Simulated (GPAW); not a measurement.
# Across a slab of ScS

ScS, cubic, space group Fm3̄m (No. 225); a = 5.215 Å. An unrelaxed 10.4 Å thick slab with its faces normal to [001] was run with PBE in GPAW. The curves are averages over planes parallel to the faces: above, the electron density less that of free spherical atoms; below, what this does to the electrostatic potential. Grey lines mark the atomic planes; the vacuum lies on both sides.

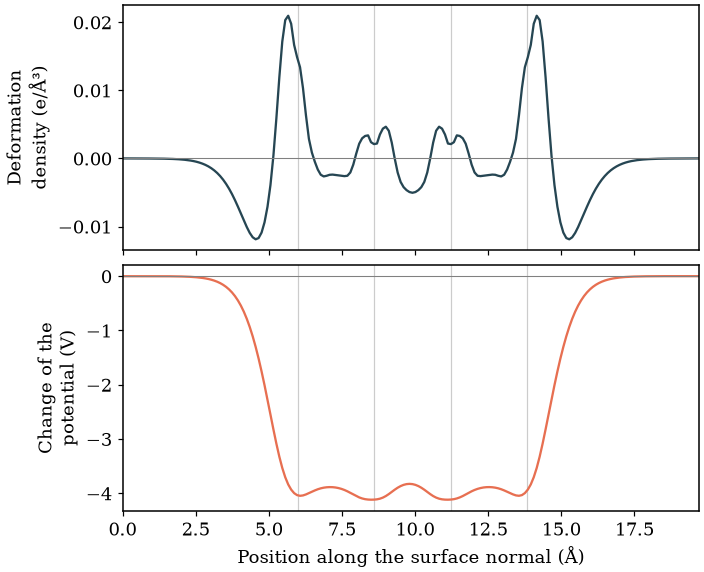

Averaged over the slab the potential changes by −3.87 V. Superposed free atoms alone have a mean inner potential of 18.92 V, so the slab comes to 15.05 V. Free atoms have wide outer clouds; in the solid these are drawn in, which lowers the mean potential. An electron wave that passes through is shifted in phase by this potential, which is how electron holography measures it.

Values given without a source come from calculations.

Run times and hardware (GPAW, PBE, ScS, cutoff 450 eV), all on 4 MPI ranks of Arm Neoverse N1, shared host:

| run | atoms | k-mesh | wall time |
| --- | --- | --- | --- |
| SCF and density | 2 | 6×6×6 | 8.2 s |
| slab of the crystal | – | 4×4×1 | 9.1 min |
